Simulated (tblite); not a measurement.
# CH5ClGe (SMILES [H][Ge]([H])([CH3])[Cl]) at GFN2-xTB

Wanted: a structure relaxation of CH5ClGe. Input form: a Python script.

Program for the calculation: tblite 0.8.0.

11 further runs of the same task are left out: 11 set aside as unsound or not needed.

## Step 1: The structure to begin with

The species is CH5ClGe (8 atoms), meant as a singlet with charge 0. As SMILES, `[H][Ge]([H])([CH3])[Cl]`. Geometry: a GFN2-xTB relaxation, a rough one for these elements and not checked as a minimum. The run starts from this shape.

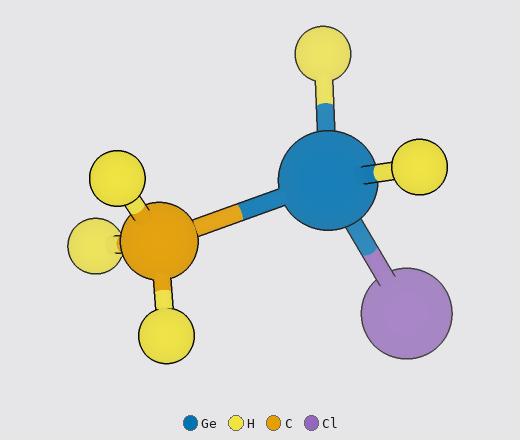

Viewed from a chosen angle; germanium blue, hydrogen yellow, carbon amber, chlorine purple.

## Step 2: A geometry optimisation at GFN2-xTB

The input, molecule.xyz:

```xyz
8
start geometry
Ge     0.483850    -0.678830     0.346630
H      0.506980    -0.747660     1.856740
H      1.912190    -0.767860    -0.140000
C     -0.455050     0.916670    -0.329980
H     -0.006740     1.828520     0.052960
H     -1.499870     0.894640    -0.028830
H     -0.415750     0.944310    -1.416630
Cl    -0.525610    -2.389780    -0.340890
```

The input, xtb_job.py:

```python
"""GFN2-xTB geometry optimisation"""
import json
import numpy as np
from tblite.interface import Calculator
from tblite.interface import symbols_to_numbers
from scipy.optimize import minimize

symbols = list(map(str, np.loadtxt("molecule.xyz", skiprows=2, usecols=0, dtype=str, ndmin=1)))
numbers = np.array(symbols_to_numbers(symbols))
positions = np.loadtxt("molecule.xyz", skiprows=2, usecols=(1, 2, 3), ndmin=2) / 0.52917721

calc = Calculator("GFN2-xTB", numbers, positions, charge=0, uhf=0)
calc.set("verbosity", 0)
calc.set("accuracy", 0.01)
last, frames, energies, grads = [None], [], [], []

def fun(x):
    calc.update(x.reshape(-1, 3))
    last[0] = calc.singlepoint(last[0])
    return float(last[0].get('energy')), last[0].get('gradient').ravel()

def show(x):
    e, g = fun(x)
    frames.append(x.reshape(-1, 3).tolist())
    energies.append(e)
    grads.append(g.reshape(-1, 3).tolist())
    print(f"{len(energies) - 1:4d} {e:16.9f} {np.abs(g).max():12.3e} {np.linalg.norm(g):12.3e}")

print("step      energy/Eh       max grad     grad norm")
show(positions.ravel())
opt = minimize(fun, positions.ravel(), jac=True, method="BFGS", callback=show, options={"gtol": 3e-05, "maxiter": 500})
print("converged:", opt.success, "-", opt.message)
fun(opt.x)
res = last[0]
final = opt.x.reshape(-1, 3)
print("final geometry (angstrom)")
for s, p in zip(symbols, final * 0.529177210903):
    print(f"{s:<2} {p[0]:12.6f} {p[1]:12.6f} {p[2]:12.6f}")
print(f"total energy: {res.get('energy') * 27.211386:.8f} eV")
eps = np.atleast_2d(res.get("orbital-energies")) * 27.211386
occ = np.atleast_2d(res.get("orbital-occupations"))
filled = occ.sum(axis=0) if eps.shape[0] == 1 else occ[0]
homo = np.nonzero(filled > 0.5)[0].max()
print(f"HOMO {eps[0, homo]:.4f} eV")
if homo + 1 < eps.shape[1]:
    print(f"LUMO {eps[0, homo + 1]:.4f} eV, gap {eps[0, homo + 1] - eps[0, homo]:.4f} eV")
mu = res.get("dipole") * 2.541746
print(f"|mu|: {np.linalg.norm(mu):.4f} D, components " + " ".join(f"{c:.4f}" for c in mu))
q = res.get("charges")
print("Charges:", " ".join(f"{s}{i + 1}={c:+.4f}" for i, (s, c) in enumerate(zip(symbols, q))))
out = {k: np.asarray(res.get(k)).tolist() for k in ("energy", "gradient", "charges", "dipole", "orbital-energies", "orbital-occupations")}
out.update(symbols=symbols, positions=(positions * 0.529177210903).tolist(), final=final.tolist(), frames=frames, step_energies=energies, grads=grads, success=bool(opt.success))
json.dump(out, open("results.json", "w"))
```

Started as:

```bash
python xtb_job.py
```

Log:

```text
step      energy/Eh       max grad     grad norm
   0    -11.205672567    2.401e-04    4.506e-04
   1    -11.205672744    1.776e-04    3.490e-04
   2    -11.205673015    1.368e-04    2.693e-04
   3    -11.205673228    1.515e-04    3.157e-04
   4    -11.205673348    1.551e-04    3.104e-04
   5    -11.205673526    1.570e-04    2.664e-04
   6    -11.205673667    1.173e-04    2.453e-04
   7    -11.205673767    1.175e-04    2.507e-04
   8    -11.205673893    1.355e-04    2.816e-04
   9    -11.205674063    1.972e-04    3.353e-04
  10    -11.205674321    2.317e-04    3.904e-04
  11    -11.205674609    2.053e-04    3.818e-04
  12    -11.205674829    1.529e-04    3.132e-04
  13    -11.205674983    1.341e-04    2.895e-04
  14    -11.205675157    1.857e-04    3.481e-04
  15    -11.205675440    2.518e-04    4.676e-04
  16    -11.205675900    2.718e-04    5.987e-04
  17    -11.205676603    3.347e-04    6.933e-04
  18    -11.205677370    3.027e-04    6.730e-04
  19    -11.205678029    2.540e-04    5.884e-04
  20    -11.205678707    2.857e-04    5.893e-04
  21    -11.205679363    3.270e-04    6.632e-04
  22    -11.205680196    2.628e-04    7.115e-04
  23    -11.205681093    2.999e-04    6.779e-04
  24    -11.205681895    3.003e-04    6.206e-04
  25    -11.205682547    3.133e-04    5.848e-04
  26    -11.205683108    2.917e-04    5.263e-04
  27    -11.205683527    2.479e-04    4.282e-04
  28    -11.205683799    1.769e-04    3.329e-04
  29    -11.205683966    9.548e-05    2.552e-04
  30    -11.205684055    9.144e-05    1.873e-04
  31    -11.205684104    5.090e-05    1.512e-04
  32    -11.205684144    6.089e-05    1.571e-04
  33    -11.205684198    7.818e-05    1.897e-04
  34    -11.205684266    1.052e-04    2.069e-04
  35    -11.205684330    9.017e-05    1.754e-04
  36    -11.205684374    6.206e-05    1.371e-04
  37    -11.205684406    5.559e-05    1.380e-04
  38    -11.205684444    8.104e-05    1.608e-04
  39    -11.205684493    8.293e-05    1.674e-04
  40    -11.205684534    6.016e-05    1.258e-04
  41    -11.205684555    3.028e-05    7.526e-05
  42    -11.205684563    2.560e-05    6.238e-05
converged: True - Optimization terminated successfully.
final geometry (angstrom)
Ge     0.482238    -0.678237     0.349159
H      0.483370    -0.759199     1.858679
H      1.917846    -0.757545    -0.118005
C     -0.454652     0.917439    -0.329231
H      0.019764     1.830867     0.016419
H     -1.488557     0.916710     0.008342
H     -0.453935     0.918675    -1.416861
Cl    -0.506073    -2.388700    -0.368503
total energy: -304.92220803 eV
HOMO -11.4007 eV
LUMO -3.6988 eV, gap 7.7019 eV
|mu|: 2.1355 D, components 0.1945 2.1219 0.1419
Charges: Ge1=+0.1804 H2=-0.0158 H3=-0.0158 C4=-0.1453 H5=+0.0539 H6=+0.0581 H7=+0.0581 Cl8=-0.1735
```

It took 1.8 s on 1 thread of Intel Xeon at 2.50GHz (Skylake/Cascade Lake), shared host; peak memory 0.081 GiB.

The path in brief:

| step | energy from the first frame kept (eV) | largest force (eV/Å) |
| --- | --- | --- |
| 0 | 0.0000 | 0.0136 |
| 2 | 0.0000 | 0.0087 |
| 4 | 0.0000 | 0.0085 |
| 6 | 0.0000 | 0.0078 |
| 8 | 0.0000 | 0.0071 |
| 10 | 0.0000 | 0.0120 |
| 12 | -0.0001 | 0.0088 |
| 14 | -0.0001 | 0.0102 |
| 16 | -0.0001 | 0.0153 |
| 18 | -0.0001 | 0.0187 |
| 20 | -0.0002 | 0.0148 |
| 22 | -0.0002 | 0.0216 |
| 24 | -0.0003 | 0.0155 |
| 26 | -0.0003 | 0.0160 |
| 28 | -0.0003 | 0.0111 |
| 30 | -0.0003 | 0.0050 |
| 32 | -0.0003 | 0.0046 |
| 34 | -0.0003 | 0.0057 |
| 36 | -0.0003 | 0.0032 |
| 38 | -0.0003 | 0.0053 |
| 40 | -0.0003 | 0.0041 |
| 42 | -0.0003 | 0.0016 |

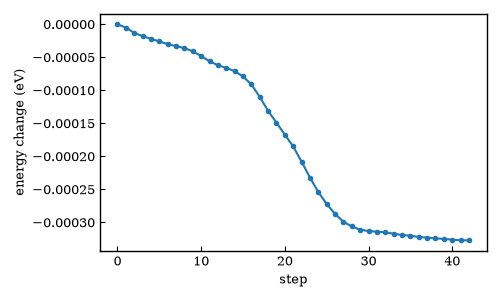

Energy along the run.

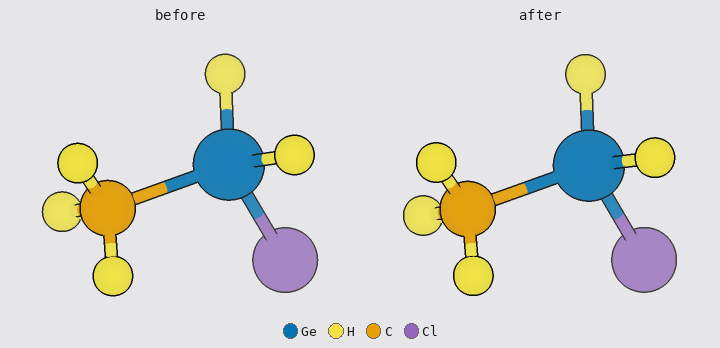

Before and after, at one scale.

After the run. Bond lengths: Ge1–C4 1.971 Å, Ge1–Cl8 2.102 Å, Ge1–H2 1.512 Å, Ge1–H3 1.512 Å, C4–H5 1.086 Å, C4–H6 1.088 Å, C4–H7 1.088 Å. Some angles: C4–Ge1–Cl8 108.5°, Ge1–C4–H5 111.3°, Ge1–C4–H6 110.2°, Ge1–C4–H7 110.2°, H2–Ge1–C4 112.8°, H2–Ge1–Cl8 107.3°, H3–Ge1–C4 112.8°, H3–Ge1–Cl8 107.4°, H5–C4–H6 108.5°, H5–C4–H7 108.5°.

## Step 3: Outcome

Level: GFN2-xTB.

```
               quantity         value
total energy at the end  -11.20568 Eh
          dipole moment        2.14 D
            HOMO energy     -11.40 eV
            LUMO energy      -3.70 eV
          HOMO–LUMO gap       7.70 eV
```

In words: At the final geometry: Bond lengths: Ge1–C4 1.971 Å, Ge1–Cl8 2.102 Å, Ge1–H2 1.512 Å, Ge1–H3 1.512 Å, C4–H5 1.086 Å, C4–H6 1.088 Å, C4–H7 1.088 Å. Some angles: C4–Ge1–Cl8 108.5°, Ge1–C4–H5 111.3°, Ge1–C4–H6 110.2°, Ge1–C4–H7 110.2°, H2–Ge1–C4 112.8°, H2–Ge1–Cl8 107.3°, H3–Ge1–C4 112.8°, H3–Ge1–Cl8 107.4°, H5–C4–H6 108.5°, H5–C4–H7 108.5°. The optimisation took 42 steps and changed the energy by -0.000 eV. Mulliken charges run from -0.17 on Cl8 to +0.18 on Ge1.
